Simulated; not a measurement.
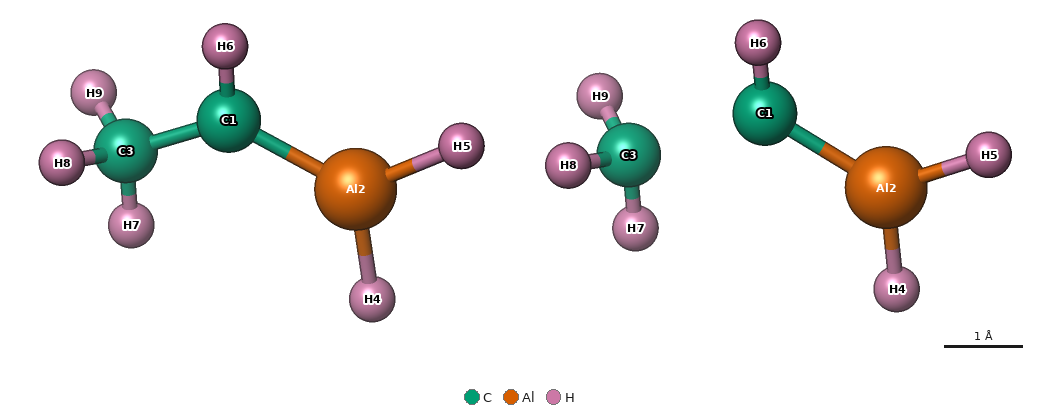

Two geometries of C2H6Al (charge −1), drawn at one scale. One is the start of a relaxation, the other its converged end. Style: ball-and-stick. Shown at a tilt.

The calculation used RKS PBE-D4/def2-SVPD. Settings: force threshold 0.03 eV/Å; at most 250 steps.

> Which one is relaxed?

The left one is the relaxed one. The energy falls by 162.0 kJ/mol in 4 accepted moves (5 points after the start). The largest force component goes from 4.2 to 0.023 eV/Å. The line search rejected the trial step at point 2 of the run, counted from 0. The atom that moves furthest after the best rigid fit is C1 (0.27 Å). By element the largest moves are C 0.27 Å, H 0.21 Å, Al 0.16 Å. Among the contacts that change: C1–C3 2.007 → 1.513 Å, Al2–C3 3.410 → 3.049 Å, Al2–H4 1.520 → 1.643 Å, C1–H6 1.060 → 1.113 Å. New bonds form: C1–C3 (2.01 → 1.51 Å). Bond angles that change, for instance: Al2–C1–H6 124.0° → 118.1°, H4–Al2–H5 111.6° → 113.6°.

The run behind this (9 atoms in its input) took 11 s of wall time on 2 threads of Arm Neoverse V2. Launch command: `dft run in.yaml --threads 2 --pin off --events-out ev --progress --plain --max-ram 4352MiB`. The host was shared, and the program was a development build.
